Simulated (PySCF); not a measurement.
**CH2N2 (methanediimine): levels of theory compared**

We compute a comparison of 6 runs (B3LYP/6-31G*, B3LYP/def2-TZVP, M06-2X/def2-TZVP, TPSS/def2-TZVP, revPBE/def2-TZVP, wB97M-V/def2-TZVP) of CH2N2 (methanediimine). 

The calculation is run with PySCF 2.14.0.

1 further run of the same task is left out (set aside as unsound or not needed).

### Step 1. The structure to begin with

CH2N2: 5 atoms, total charge 0, spin state singlet. As SMILES, `N=C=N`. Geometry: relaxed at PBE0-D4/def2-TZVP.

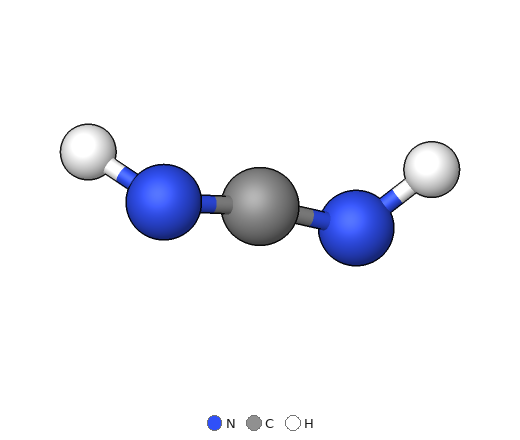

The structure, seen from a chosen angle (nitrogen blue, carbon grey, hydrogen white).

### Step 2. A single-point energy at B3LYP/6-31G(d) (spherical functions) (run 1)

job.py

```python
from pyscf import gto, dft

molecule = gto.M(
    atom='''
N     -2.311154    -0.372465    -0.066122
C     -0.015288    -0.263844    -0.142977
N      2.262607    -0.464646    -0.387337
H     -3.340922     1.176449    -0.495373
H      3.404776    -0.075476     1.091808
''',
    spin=0,
    unit='bohr',
    max_memory=1860,
    basis='6-31g*',
    verbose=3,
)

ks = dft.RKS(molecule, xc='b3lyp')
ks.conv_tol = 1e-10
ks.grids.level = 5
ks.kernel()
if not ks.converged:
    ks = ks.newton().run(ks.mo_coeff, ks.mo_occ)

e_final = ks.e_tot
print(f'total energy: {e_final:.8f} hartree')
```

On the command line:

```bash
$ OMP_NUM_THREADS=1 python job.py
```

What it wrote:

```text
converged SCF energy = -148.77433502315
total energy: -148.77433502 hartree
```

Wall time 4.5 s (1 thread of Arm Neoverse V2, shared host); peak memory 0.26 GiB.

### Step 3. The energy at B3LYP/def2-TZVP (run 2)

run.py

```python
from pyscf import gto, dft

molecule = gto.M(
    atom='''
N       -1.223010      -0.197100      -0.034990
C       -0.008090      -0.139620      -0.075660
N        1.197320      -0.245880      -0.204970
H       -1.767940       0.622550      -0.262140
H        1.801730      -0.039940       0.577760
''',
    basis='def2-tzvp',
    max_memory=1860,
    spin=0,
    verbose=3,
)

mf = dft.RKS(molecule, xc='b3lyp')
mf.conv_tol = 1e-10
mf.grids.level = 5
mf.kernel()
if not mf.converged:
    mf = mf.newton().run(mf.mo_coeff, mf.mo_occ)

e_final = mf.e_tot
print('E = %.10f Eh' % e_final)
```

On the command line:

```bash
$ OMP_NUM_THREADS=1 python run.py
```

What it wrote:

```text
converged SCF energy = -148.850292600922
E = -148.8502926009 Eh
```

It took 12 s on 1 thread of Arm Neoverse V2, shared host; peak memory 0.52 GiB.

Run 3 isn't shown in full; the table further down has it.

### Step 4. The energy at TPSS/def2-TZVP (run 4)

job.py

```python
# N=C=N
from pyscf import gto, dft

mol = gto.Mole()
mol.atom = '''
N   -1.223010  -0.197100  -0.034990
C   -0.008090  -0.139620  -0.075660
N    1.197320  -0.245880  -0.204970
H   -1.767940   0.622550  -0.262140
H    1.801730  -0.039940   0.577760
'''
mol.max_memory = 1860
mol.verbose = 4
mol.basis = 'def2-tzvp'
mol.build()

mf = dft.RKS(mol)
mf.xc = 'tpss'
mf.grids.level = 5
mf.conv_tol = 1e-10
mf.kernel()
if not mf.converged:
    mf = mf.newton().run(mf.mo_coeff, mf.mo_occ)

etot = mf.e_tot
print(f'total energy: {etot:.8f} hartree')
```

On the command line:

```bash
$ OMP_NUM_THREADS=1 python job.py
```

What it wrote:

```text
PySCF version 2.14.0

[... 74 lines left out ...]
converged SCF energy = -148.870381685861
total energy: -148.87038169 hartree
```

Wall time 26 s (1 thread of Arm Neoverse V2, shared host); peak memory 0.59 GiB.

Run 5 isn't shown in full; the table further down has it.

### Step 5. A single-point energy at wB97M-V/def2-TZVP (run 6)

input.py

```python
from pyscf import gto, dft

mol = gto.M(
    atom='''
N   -1.223010  -0.197100  -0.034990
C   -0.008090  -0.139620  -0.075660
N    1.197320  -0.245880  -0.204970
H   -1.767940   0.622550  -0.262140
H    1.801730  -0.039940   0.577760
''',
    max_memory=1860,
    verbose=3,
    basis='def2-tzvp',
)

mf = dft.RKS(mol, xc='wb97m-v')
mf.conv_tol = 1e-10
mf.nlcgrids.level = 1
mf.grids.level = 5
mf.kernel()
if not mf.converged:
    mf = mf.newton().run(mf.mo_coeff, mf.mo_occ)

etot = mf.e_tot
print(f'total energy: {etot:.8f} hartree')
```

On the command line:

```bash
$ OMP_NUM_THREADS=1 python input.py
```

What it wrote:

```text
converged SCF energy = -148.794506266187
total energy: -148.79450627 hartree
```

Wall time 54 s (1 thread of Arm Neoverse V2, shared host); peak memory 0.59 GiB.

### Step 6. Overview of the runs

| run | level | nlc grid | energy (Eh) | dipole moment (D) | HOMO energy (eV) | LUMO energy (eV) | wall time |
| --- | --- | --- | --- | --- | --- | --- | --- |
| 1 | B3LYP/6-31G* (spherical functions) | – | -148.774335 | 2.19 | -7.64 | 0.86 | 4.5 s |
| 2 | B3LYP/def2-TZVP | – | -148.850293 | 2.07 | -8.04 | 0.35 | 12 s |
| 3 | M06-2X/def2-TZVP | – | -148.782724 | 2.12 | -9.64 | 1.43 | 28 s |
| 4 | TPSS/def2-TZVP | – | -148.870382 | 2.01 | -6.96 | -0.17 | 26 s |
| 5 | revPBE/def2-TZVP | – | -148.813243 | 1.98 | -6.84 | -0.28 | 11 s |
| 6 | wB97M-V/def2-TZVP | 1 | -148.794506 | 2.11 | -10.53 | 2.31 | 54 s |

### Step 7. Results

| quantity | value |
| --- | --- |
| run 6: total energy | -148.79451 Eh |
| run 6: dipole moment | 2.11 D |
| run 6: HOMO energy | -10.53 eV |
| run 6: LUMO energy | 2.31 eV |
| run 6: HOMO–LUMO gap | 12.84 eV |

In words: The dipole moment (its size) runs from 1.98 D (revPBE/def2-TZVP) to 2.19 D (B3LYP/6-31G*). The two ends differ in method and basis. The HOMO–LUMO gap runs from 6.56 eV (revPBE/def2-TZVP) to 12.84 eV (wB97M-V/def2-TZVP). Totals of different functionals can't be ranked against each other. All runs together took 2.2 min, the longest 54 s.
